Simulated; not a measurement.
Single-point calculation of CrBr

The run: single-point calculation of CrBr (2 atoms in the cell). Method and program: DFT, r2SCAN, plane waves, PAW, no spin polarisation.

The structure is a generated one, with these elements put on the sites of a known structure type; it need not be a known phase. Figures and captions count atoms from 1; the log counts them from 0 in places.

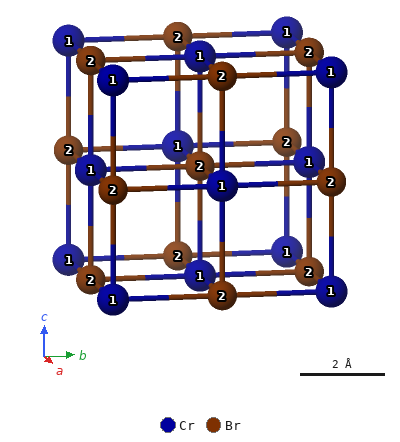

Fig. 1: The input geometry (ball-and-stick view of the cell 4 times as large as that of the calculation, set on its symmetry axes, seen slightly off an axis; atoms are numbered from 1 in the order of the input).

## Input file
```yaml
crystal:
  lattice:
    - [0.0, 2.66068834, 2.66068834]
    - [2.66068834, 0.0, 2.66068834]
    - [2.66068834, 2.66068834, 0.0]
  atoms:
    - { symbol: Cr, position: [0.0, 0.0, 0.0] }
    - { symbol: Br, position: [0.5, 0.5, 0.5] }
  symmetry: { tolerance: 0.0003 }
kpoints:
  mp_grid: { grid: [6, 6, 6], shift: [0, 0, 0] }
magnetization:
  spin_polarized: false
scf:
  occupations: { method: cold, width: 0.2 }
hamiltonian:
  pseudopotentials: { kind: paw }
  xc: r2scan
basis:
  ecutwfc: 500
output:
  forces: true
  stress: true
  eigenvalues: true
  write_density: true
  write_potential: true
  elf: true
  volumetric_format: npy
```

Machine: 1 thread of Intel Xeon (Granite Rapids), 176 GiB of memory available, shared host.

Launch command:
```bash
dft run input.yaml --threads 1 --pin off --max-ram 2560MiB --backend cpu --events-out ev --progress --plain --runs-dir out
```

## Log
```
Engine: dft, x86_64-unknown-linux-gnu
Pseudopotentials: kind: paw
Pseudopotential: Cr, paw, valence charge 14, recommended cutoff 500 eV (meta_gga), Cr.paw
Pseudopotential: Br, paw, valence charge 7, recommended cutoff 500 eV (meta_gga), Br.paw
Functional definition: r2SCAN
  parameter k0 = 0.174
  parameter k1 = 0.065
  parameter a1 = 4.9479
  exchange = r2scan_x(k0 = k0, k1 = k1, a1 = a1)
  correlation = r2scan_c
Crystal: 2 atoms, lattice volume = 37.671 Å³
Basis set: ecut = 500 eV, 941 PW (Γ), exchange–correlation on 120×120×120 points (64 copies of the dense FFT grid, shifted against one another)
Bands: 15, of which v1, the nominal top of the filled ones, is band 11 counted from 1 (10 counted from 0)
Symmetry: 48 space group operations
Space group: Fm-3m (ITA 225), of the structure as read, at distance tolerance 1.0e-3 Å
k-points: 16 of 216
Non-local potential: Cr, projectors of the file, l = 0: 3, l = 1: 2, l = 2: 3, l = 3: 1
Non-local potential: Br, projectors of the file, l = 0: 2, l = 1: 2, l = 2: 2
PAW form: soft (Blöchl's): semilocal exchange-correlation on the pseudo side does not see the compensation charge
PAW frozen core: Cr, regenerated for the run's functional (the file was generated under x = pbe(κ = 0.804, μ = 0.2195149727645171), c = pbe(β = 0.06672455060314922))
PAW frozen core: Br, regenerated for the run's functional (the file was generated under x = pbe(κ = 0.804, μ = 0.2195149727645171), c = pbe(β = 0.06672455060314922))
PAW one-centre angular grid: Cr, 590 points (default); XC on 160 Gauss nodes
PAW one-centre angular grid: Br, 302 points (default); XC on 160 Gauss nodes
Initial density: superposition of atomic densities (neutral atoms: chi_scale 0, normalization atom), corrected by the library's trained network
Initial wavefunctions: pseudopotential atomic-orbital guess
Functional: x = r2scan, c = r2scan; τ floored in thin density (d = 2e-4 eV/Å³)
SCF iter   1: F=—  HF=-6172.593271 eV  |F-HF|=—  |Δ(HF+E_count)|=         —  Δρ=1.56e-2  dr2=1.95e-2  dr2_τ=3.30e-2  ethr=1.77e-3  ⟨swp⟩=5.1  Hψ=1244  notcnv=0
preconditioner: auto → Kerker (q_TF=auto, 2.475 Å⁻¹)  [metal: Δε(μ)=0.052 eV  Ē_g=8.603 eV  σ=0.200 eV  W_gap=0.19  n_scr=14 (ndim 8)  ℏωp=21.8 eV  f_vac=0.000  D(μ)=9.00/eV (n_scr^D=168)]
SCF iter   2: F=—  HF=-6172.659031 eV  |F-HF|=—  |Δ(HF+E_count)|=   6.58e-2  S|Δr|=    0.00e0  Δρ=1.73e-2  dr2=2.97e-2  dr2_τ=4.36e-3  ethr=9.28e-5  ⟨swp⟩=2.9  Hψ=555  notcnv=0
SCF iter   3: F=—  HF=-6172.671342 eV  |F-HF|=—  |Δ(HF+E_count)|=   1.23e-2  S|Δr|=    0.00e0  Δρ=1.56e-2  dr2=2.18e-2  dr2_τ=3.43e-3  ethr=9.28e-5  ⟨swp⟩=1.0  Hψ=240  notcnv=0
SCF iter   4: F=—  HF=-6172.684955 eV  |F-HF|=—  |Δ(HF+E_count)|=   1.36e-2  S|Δr|=    0.00e0  Δρ=1.35e-2  dr2=1.46e-2  dr2_τ=3.35e-3  ethr=9.28e-5  ⟨swp⟩=2.0  Hψ=290  notcnv=0
SCF iter   5: F=—  HF=-6172.712769 eV  |F-HF|=—  |Δ(HF+E_count)|=   2.78e-2  S|Δr|=    0.00e0  Δρ=7.17e-3  dr2=4.93e-3  dr2_τ=1.33e-3  ethr=6.97e-5  ⟨swp⟩=2.4  Hψ=414  notcnv=0
SCF iter   6: F=—  HF=-6172.702016 eV  |F-HF|=—  |Δ(HF+E_count)|=   1.08e-2  S|Δr|=    0.00e0  Δρ=1.04e-2  dr2=1.11e-2  dr2_τ=1.56e-3  ethr=2.35e-5  ⟨swp⟩=2.1  Hψ=456  notcnv=0  recentre
SCF iter   7: F=—  HF=-6172.719566 eV  |F-HF|=—  |Δ(HF+E_count)|=   1.76e-2  S|Δr|=    0.00e0  Δρ=5.59e-3  dr2=4.37e-3  dr2_τ=4.67e-4  ethr=2.35e-5  ⟨swp⟩=2.1  Hψ=409  notcnv=0
SCF iter   8: F=—  HF=-6172.724046 eV  |F-HF|=—  |Δ(HF+E_count)|=   4.48e-3  S|Δr|=    0.00e0  Δρ=1.32e-3  dr2=3.79e-4  dr2_τ=2.38e-5  ethr=2.08e-5  ⟨swp⟩=2.9  Hψ=434  notcnv=0
SCF iter   9: F=—  HF=-6172.724176 eV  |F-HF|=—  |Δ(HF+E_count)|=   1.29e-4  S|Δr|=    0.00e0  Δρ=1.45e-4  dr2=5.84e-6  dr2_τ=2.64e-7  ethr=1.81e-6  ⟨swp⟩=2.6  Hψ=401  notcnv=0
SCF iter  10: F=—  HF=-6172.724177 eV  |F-HF|=—  |Δ(HF+E_count)|=   1.17e-6  S|Δr|=    0.00e0  Δρ=3.13e-5  dr2=1.51e-7  dr2_τ=1.60e-8  ethr=2.78e-8  ⟨swp⟩=2.7  Hψ=427  notcnv=0
SCF iter  11: F=-6172.724177 eV  HF=-6172.724177 eV  |F-HF|=3.79e-10  |Δ(HF+E_count)|=   1.92e-7  S|Δr|=    0.00e0  Δρ=4.27e-6  dr2=5.36e-9  dr2_τ=2.53e-10  ethr=4.76e-10  ⟨swp⟩=9.5  Hψ=1706  notcnv=0
SCF 1 converged in 11 iterations: F = -6172.724177 eV  dr2 = 5.36e-9
  greatest PAW one-centre occupation: 1.000 electrons in one spin orbital (limit 2), on the Cr atom at site 0 (counted from 0), in its partial waves of l = 0
```

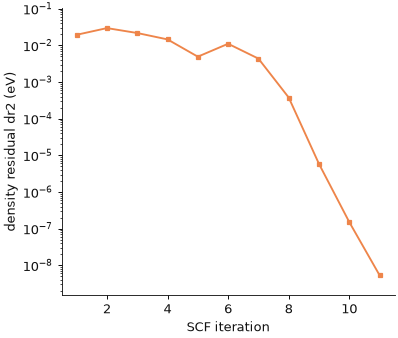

Fig. 2: Convergence of the self-consistent field: density residual dr2 against the SCF iteration. The residual comes down, with one marked jump up, by a factor of about 2.5, at step 6.

```
SCF converged after 11 iterations
Stability not checked: this state was not tested for a lower state beside it, because cold or Methfessel-Paxton smearing, or corrected tetrahedra, fill the levels in a way that the test cannot read (fill_not_monotonic; see scf.lower_state_search)
Free energy (F): -6172.724177 eV
Harris-Foulkes:  -6172.724177 eV  (|F-HF|=3.79e-10)
Internal energy: -6172.694385 eV  (E = F + TS)
E sigma→0 (E₀):  -6172.714246 eV
Entropy (-TS):   -0.029792 eV (-14.896 meV/atom)
Fermi energy:    11.986274 eV
--- Per-component energies (eV) ---
  E_band       = -244.620902
  E_kinetic    = 481.285784
  E_local      = -1950.523025  (includes V_loc(G=0)·N_el)
  E_nonlocal   = 156.712270
  E_hartree    = 813.549211
  E_xc         = -385.848145
  E_vxc        = -310.374763  (∫ρ·V_xc dr)
  E_paw        = -3478.643076  (= ΣΔE_a)
  E_vpaw       = -266.476498  (= ΣTr[D̂ρ^β])
  E_aug_tail   = 0.000230  (compensation charges beyond the density's cutoff)
  E_vtau       = 17.659266  (kinetic-family band-sum trace: ∫τ·v_τ [+ j·A + Jᵃ·Aᵃ] dr)
  E_ewald      = -1808.797112
  E_core_change = -0.430521  (= ΣΔE_core)
  E_smearing   = -0.029792  (= −TS)
  E_closure    = -0.000000  (closes the sum)
  Σ components = -6172.724177   (vs F -6172.724177, Δ=0.00e0)
--- Forces (eV/Å), atoms counted from 1 ---
  atom   1  Cr    -0.00000000     0.00000000     0.00000000
  atom   2  Br     0.00000000     0.00000000     0.00000000
  max |Σ_I F_I| component: 1.18e-29 eV/Å
--- Stress (GPa, compression-positive) ---
       -4.870286      -0.000000       0.000000
       -0.000000      -4.870286       0.000000
       -0.000000       0.000000      -4.870286
  P = ⅓ Tr σ = -4.8703 GPa (-48.703 kbar)
--- Band table (eV; the first three rows and the last of 16) ---
  k-point 0: bands = ["-61.9652", "-32.2282", "-32.2282", "-32.2282", "-7.6369", "6.7828", "6.7828", "6.7828", "10.7862", "10.7862", "10.7862", "11.6634", "11.6634", "12.3066", "20.6723"]
  k-point 1: bands = ["-61.9650", "-32.2326", "-32.2286", "-32.2286", "-7.4588", "5.4680", "6.4046", "6.4046", "10.9917", "11.0464", "11.0464", "12.2594", "12.2594", "13.6424", "18.8217"]
  k-point 2: bands = ["-61.9645", "-32.2415", "-32.2295", "-32.2295", "-7.0654", "3.6507", "5.8202", "5.8202", "11.4392", "11.5495", "11.5495", "13.4763", "13.4763", "14.4411", "18.2057"]
  k-point 15: bands = ["-61.9639", "-32.2411", "-32.2367", "-32.2347", "-6.7272", "3.9291", "4.8306", "5.0062", "10.7025", "11.8390", "12.0748", "12.4310", "12.8617", "14.9394", "18.0823"]
```

## File rho_z.tsv
```
# z_ang	rho[e/angstrom^3]
# format = dft-planar-average/11
# lattice	0.000000000	2.660688340	2.660688340
# lattice	2.660688340	0.000000000	2.660688340
# lattice	2.660688340	2.660688340	0.000000000
# sites	2
# site	24	0.000000000	0.000000000	0.000000000
# site	35	2.660688340	2.660688340	2.660688340
0.000000	1.316944e0
0.125426	1.250689e0
0.250852	1.076642e0
0.376278	8.540071e-1
0.501704	6.438483e-1
0.627130	4.841672e-1
0.752556	3.850040e-1
0.877982	3.378027e-1
1.003408	3.277537e-1
1.128834	3.385181e-1
1.254261	3.540154e-1
1.379687	3.647371e-1
1.505113	3.689553e-1
1.630539	3.683352e-1
1.755965	3.661974e-1
1.881391	3.652631e-1
2.006817	3.661974e-1
2.132243	3.683352e-1
2.257669	3.689553e-1
2.383095	3.647371e-1
2.508521	3.540154e-1
2.633947	3.385181e-1
2.759373	3.277537e-1
2.884799	3.378027e-1
3.010225	3.850040e-1
3.135651	4.841672e-1
3.261077	6.438483e-1
3.386503	8.540071e-1
3.511929	1.076642e0
3.637355	1.250689e0
```

## File v_z.tsv
```
# z_ang	v_es[eV]	v_tot[eV]
# format = dft-planar-average/11
# xc	r2scan
# density_cutoff_ev	2000
# datasets	Cr=:simpson_from_first_knot:soft:shift=0	Br=:simpson_from_first_knot:soft:shift=0
# lattice	0.000000000	2.660688340	2.660688340
# lattice	2.660688340	0.000000000	2.660688340
# lattice	2.660688340	2.660688340	0.000000000
# sites	2
# site	24	0.000000000	0.000000000	0.000000000
# site	35	2.660688340	2.660688340	2.660688340
0.000000	4.311382e0	-7.217222e0
0.125426	4.358656e0	-7.139672e0
0.250852	4.515272e0	-6.843253e0
0.376278	4.815245e0	-6.291571e0
0.501704	5.277492e0	-5.563077e0
0.627130	5.889112e0	-4.747990e0
0.752556	6.480600e0	-4.075890e0
0.877982	6.733989e0	-3.874205e0
1.003408	6.409786e0	-4.341250e0
1.128834	5.486137e0	-5.498113e0
1.254261	4.154158e0	-7.160477e0
1.379687	2.749176e0	-8.980087e0
1.505113	1.540022e0	-1.066364e1
1.630539	6.346854e-1	-1.202197e1
1.755965	7.968997e-2	-1.290104e1
1.881391	-1.077036e-1	-1.320638e1
2.006817	7.968997e-2	-1.290104e1
2.132243	6.346854e-1	-1.202197e1
2.257669	1.540022e0	-1.066364e1
2.383095	2.749176e0	-8.980087e0
2.508521	4.154158e0	-7.160477e0
2.633947	5.486137e0	-5.498113e0
2.759373	6.409786e0	-4.341250e0
2.884799	6.733989e0	-3.874205e0
3.010225	6.480600e0	-4.075890e0
3.135651	5.889112e0	-4.747990e0
3.261077	5.277492e0	-5.563077e0
3.386503	4.815245e0	-6.291571e0
3.511929	4.515272e0	-6.843253e0
3.637355	4.358656e0	-7.139672e0
```

## Results in brief

| quantity | value |
| --- | --- |
| outcome | converged |
| space group (tolerance 0.01 Å) | Fm-3m (225) |
| electrons treated | 21 |
| free energy | −6172.7242 eV |
| Fermi energy | 11.986 eV |
| pressure | −4.87 GPa |
| largest force (length of the vector) | under 0.001 eV/Å |
| wall time | 1.6 s |
| peak memory | 0.42 GiB |

Settings chosen away from the usual ones: scf.occupations.method set to cold (from fermi_dirac); scf.occupations.width set to 0.2. These settings are looser than, or depart from, a standard set-up, so the numbers are not reference values for this system. The run has no spin polarisation, so a magnetic state may lie lower.
